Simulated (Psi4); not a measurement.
Run report: GeNH$_{3}$BrF, interaction calculation (part 1 of 2)

- system: GeNH$_{3}$BrF, SMILES FBr.[NH2][GeH]
- method: PBE/STO-3G, RKS (Psi4 1.11)

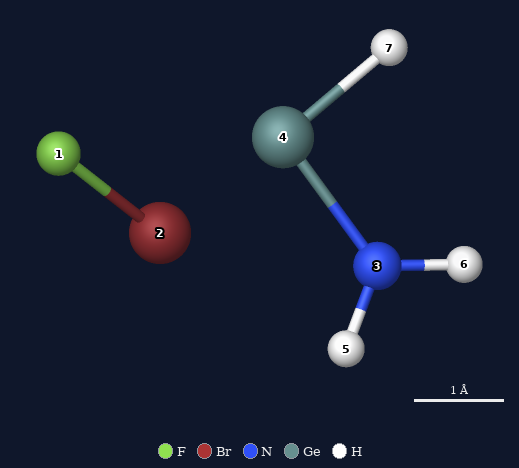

**Figure 1.** The structure (ball-and-stick view, seen at a tilt; atoms are numbered from 1 in the order of the input). Sticks mark near contacts.

**Input file (input.inp)**
```
memory 1600 mb

molecule {
  0 1
  F      0.000000     0.000000    -0.899970
  Br     0.000000     0.000000     0.899970
  --
  0 1
  N      0.606350    -3.948330     0.819170
  Ge    -0.216560    -3.395520    -0.701840
  H      1.580330    -3.760460     0.995610
  H      0.171370    -4.461690     1.568570
  H     -1.620120    -4.028080    -0.260290
  units angstrom
  symmetry c1
  no_reorient
  no_com
}

set globals {
  basis STO-3G
  df_basis_scf def2-universal-jkfit
}

energy("pbe", bsse_type='cp')
```

Launch command:
```bash
psi4 input.inp input.out -n 1
```

**Output**
```
Psi4 1.11 release

  //>>>>>>>>>>>>>>>>>>>>>>>>>>>>>>>>>>>//
  //   ManyBody Setup: N-Body Levels 2 //
  //<<<<<<<<<<<<<<<<<<<<<<<<<<<<<<<<<<<//

    Model chemistry "(auto)" (§A):          3
        Number of 1-body computations:      2 (nocp: 0, cp: 2, vmfc_compute: 0)
        Number of 2-body computations:      1 (nocp: 0, cp: 1, vmfc_compute: 0)

    -----------------------------------------------------------------------
                               Psi4 1.11 release

    h
    h
    h

    -----------------------------------------------------------------------

    Memory:     1.5 GiB
    Threads:    1
                ecpint, einsums, f̶o̶r̶t̶e̶, gauxc, gcp, g̶d̶m̶a̶, geometric, g̶p̶u̶_̶d̶f̶c̶c̶,
                i̶n̶t̶e̶g̶r̶a̶t̶o̶r̶x̶x̶, i̶p̶i̶, libefp, m̶d̶i̶, m̶p̶2̶d̶, m̶r̶c̶c̶, ooo,
                o̶p̶e̶n̶f̶e̶r̶m̶i̶o̶n̶p̶s̶i̶4̶, pcmsolver, p̶s̶i̶4̶f̶o̶c̶k̶c̶i̶, p̶s̶i̶x̶a̶s̶,
                p̶y̶e̶i̶n̶s̶u̶m̶s̶, r̶e̶s̶p̶, s̶i̶m̶i̶n̶t̶, s̶n̶s̶m̶p̶2̶,
                v̶2̶r̶d̶m̶_̶c̶a̶s̶s̶c̶f̶

   => Loading Basis Set <=

    Name: STO-3G
    Role: ORBITAL
    Keyword: BASIS

         ---------------------------------------------------------
                                   SCF
                              RKS Reference
                        1 Threads,   1525 MiB Core
         ---------------------------------------------------------

  ==> Geometry <==

    Molecular point group: c1
    Full point group: C1

    Geometry (in Bohr), charge = 0, multiplicity = 1:

       Center              X                  Y                   Z               Mass
    ------------   -----------------  -----------------  -----------------  -----------------
      Gh(F)           0.000000000000     0.000000000000    -1.700696821128    18.998403162730
      Gh(BR)          0.000000000000     0.000000000000     1.700696821128    78.918337600000
         N            1.145835436171    -7.461262352929     1.548006950191    14.003074004430
         GE          -0.409239089729    -6.416602853515    -1.326285383891    73.921177761000
         H            2.986390887845    -7.106239505739     1.881430227767     1.007825032230
         H            0.323842366120    -8.431372156694     2.964167708609     1.007825032230
         H           -3.061583090377    -7.611968011434    -0.491876813195     1.007825032230

  Running in c1 symmetry.

  Rotational constants: A =      0.13228  B =      0.01470  C =      0.01345 [cm^-1]
  Rotational constants: A =   3965.65096  B =    440.78580  C =    403.19166 [MHz]
  Nuclear repulsion =   98.834861922977964

  Charge       = 0
  Multiplicity = 1
  Electrons    = 42
  Nalpha       = 21
  Nbeta        = 21

  ==> Algorithm <==

  SCF Algorithm Type is DF.
  DIIS enabled.
  MOM disabled.
  Fractional occupation disabled.
  Guess Type is SAD.
  Energy threshold   = 1.00e-06
  Density threshold  = 1.00e-06
  Integral threshold = 1.00e-12

  ==> Primary Basis <==

  Basis Set: STO-3G
    Blend: STO-3G
    Number of shells: 25
    Number of basis functions: 49
    Number of Cartesian functions: 51
    Spherical Harmonics?: true
    Max angular momentum: 2

  ==> DFT Potential <==

   => LibXC <=

    Version 7.1.2

   => Composite Functional: PBE <=

    PBE GGA Exchange-Correlation Functional

    Deriv               =              1
    GGA                 =           TRUE
    Meta                =          FALSE

    Exchange Hybrid     =          FALSE
    MP2 Hybrid          =          FALSE

   => Exchange Functionals <=

    1.0000     XC_GGA_X_PBE

   => Correlation Functionals <=

    1.0000     XC_GGA_C_PBE

   => LibXC Density Thresholds  <==

    XC_GGA_C_PBE:  1.00E-12
    XC_GGA_X_PBE:  1.00E-15

   => Molecular Quadrature <=

    Radial Scheme          =       TREUTLER
    Pruning Scheme         =           NONE
    Nuclear Scheme         =       TREUTLER

    Blocking Scheme        =         OCTREE
    BS radius alpha        =              1
    Pruning alpha          =              1
    Radial Points          =             75
    Spherical Points       =            302
    Total Points           =         148358
    Total Blocks           =           1186
    Max Points             =            256
    Max Functions          =             42
    Weights Tolerance      =       1.00E-15

   => Loading Basis Set <=

    Name: DEF2-UNIVERSAL-JKFIT
    Role: JKFIT
    Keyword: DF_BASIS_SCF

  ==> Integral Setup <==

  DFHelper Memory: AOs need 0.015 GiB; user supplied 1.012 GiB.
  SCF_SUBTYPE=INCORE selected. In-core MEM_DF algorithm will be used.
  Using in-core AOs.

  ==> MemDFJK: Density-Fitted J/K Matrices <==

    J tasked:                   Yes
    K tasked:                    No
    wK tasked:                   No
    Memory [MiB]:              1036
    Algorithm:                 Core
    Schwarz Cutoff:           1E-12
    Mask sparsity (%):      19.9084
    Fitting Condition:        1E-10

   => Auxiliary Basis Set <=

  Basis Set: DEF2-UNIVERSAL-JKFIT
    Blend: DEF2-UNIVERSAL-JKFIT
    Number of shells: 188
    Number of basis functions: 740
    Number of Cartesian functions: 988
    Spherical Harmonics?: true
    Max angular momentum: 5

  Cached 100.0% of DFT collocation blocks in 0.105 [GiB].

  Minimum eigenvalue in the overlap matrix is 2.8066216676E-01.
  Reciprocal condition number of the overlap matrix is 1.3231476277E-01.
    Using symmetric orthogonalization.

  ==> Pre-Iterations <==

  SCF Guess: Superposition of Atomic Densities via on-the-fly atomic UHF (no occupation information).

   -------------------------
    Irrep   Nso     Nmo
   -------------------------
     A         49      49
   -------------------------
    Total      49      49
   -------------------------

  ==> Iterations <==

                           Total Energy        Delta E     RMS |[F,P]|

   @DF-RKS iter SAD: -2106.23867982993943   -2.10624e+03   0.00000e+00
   @DF-RKS iter   1: -2107.38129258257050   -1.14261e+00   2.11395e-02 DIIS/ADIIS
   @DF-RKS iter   2: -2052.88310549646940    5.44982e+01   7.11590e-02 DIIS/ADIIS
   @DF-RKS iter   3: -2107.77346834502669   -5.48904e+01   1.62638e-02 DIIS/ADIIS
   @DF-RKS iter   4: -2108.10547341949768   -3.32005e-01   1.32864e-02 DIIS/ADIIS
   @DF-RKS iter   5: -2108.31964127890251   -2.14168e-01   5.67960e-03 DIIS/ADIIS
   @DF-RKS iter   6: -2108.34618342118574   -2.65421e-02   4.11770e-03 DIIS/ADIIS
   @DF-RKS iter   7: -2108.37500604940033   -2.88226e-02   1.21777e-03 DIIS/ADIIS
   @DF-RKS iter   8: -2108.37426322307647    7.42826e-04   1.39980e-03 DIIS/ADIIS
   @DF-RKS iter   9: -2108.37802521701542   -3.76199e-03   1.82574e-04 DIIS/ADIIS
   @DF-RKS iter  10: -2108.37809178873113   -6.65717e-05   2.62260e-05 DIIS
   @DF-RKS iter  11: -2108.37809452239935   -2.73367e-06   4.23247e-06 DIIS
   @DF-RKS iter  12: -2108.37809457553931   -5.31400e-08   4.82834e-07 DIIS
  Energy and wave function converged.

  ==> Post-Iterations <==

   Electrons on quadrature grid:
      Ntotal   =   41.9999848633 ; deviation = -1.514e-05

    Orbital Energies [Eh]
    ---------------------

    Doubly Occupied:

       1A   -392.414547     2A    -47.294301     3A    -43.075512
       4A    -43.073284     5A    -43.070874     6A    -13.773859
       7A     -5.218007     8A     -3.489991     9A     -3.489576
      10A     -3.478835    11A     -0.728255    12A     -0.405493
      13A     -0.388089    14A     -0.247415    15A     -0.149975
      16A     -0.099649    17A     -0.014582    18A     -0.013358
      19A     -0.007954    20A     -0.006677    21A     -0.003897

    Virtual:

      22A      0.033163    23A      0.218873    24A      0.285420
      25A      0.303359    26A      0.388488    27A      0.422375
      28A      0.702177    29A      0.766082    30A      0.766777
      31A      1.178152    32A      3.228376    33A      3.231630
      34A      3.426457    35A      4.240131    36A     10.219766
      37A     10.221060    38A     10.264784    39A     21.289233
      40A     21.289456    41A     21.289962    42A     21.290769
      43A     21.291258    44A     39.436240    45A     43.654654
      46A    124.011285    47A    124.016195    48A    124.054425
      49A    713.305554

    Final Occupation by Irrep:
              A
    DOCC [    21 ]
    NA   [    21 ]
    NB   [    21 ]

  @DF-RKS Final Energy: -2108.37809457553931

   => Energetics <=

    Nuclear Repulsion Energy =             98.8348619229779644
    One-Electron Energy =               -3152.3453096070911670
    Two-Electron Energy =                1032.4573651579673879
    DFT Exchange-Correlation Energy =     -87.3250120493934219
    Empirical Dispersion Energy =           0.0000000000000000
    VV10 Nonlocal Energy =                  0.0000000000000000
    Total Energy =                      -2108.3780945755393077

Computation Completed

Properties will be evaluated at   0.000000,   0.000000,   0.000000 [a0]

Properties computed using the SCF density matrix

 Multipole Moments:

 ------------------------------------------------------------------------------------
     Multipole            Electronic (a.u.)      Nuclear  (a.u.)        Total (a.u.)
 ------------------------------------------------------------------------------------

 L = 1.  Multiply by 2.5417464519 to convert [e a0] to [Debye]
 Dipole X            :          5.1729741           -4.8261527            0.3468214
 Dipole Y            :        280.3785961         -280.7097075           -0.3311113
 Dipole Z            :         28.0460197          -27.2513625            0.7946572
 Magnitude           :                                                    0.9281163

 ------------------------------------------------------------------------------------

	total time  =          3 seconds =       0.05 minutes

    Psi4 run time: 0:00:02.86

    -----------------------------------------------------------------------
                               Psi4 1.11 release

    h
    h
    h

    -----------------------------------------------------------------------
```

Cost: the Psi4 run behind this (7 atoms in its input) took 11 s (wall time) on one thread of Intel Xeon 6975P-C (Granite Rapids). The host was shared, so the time is rough.
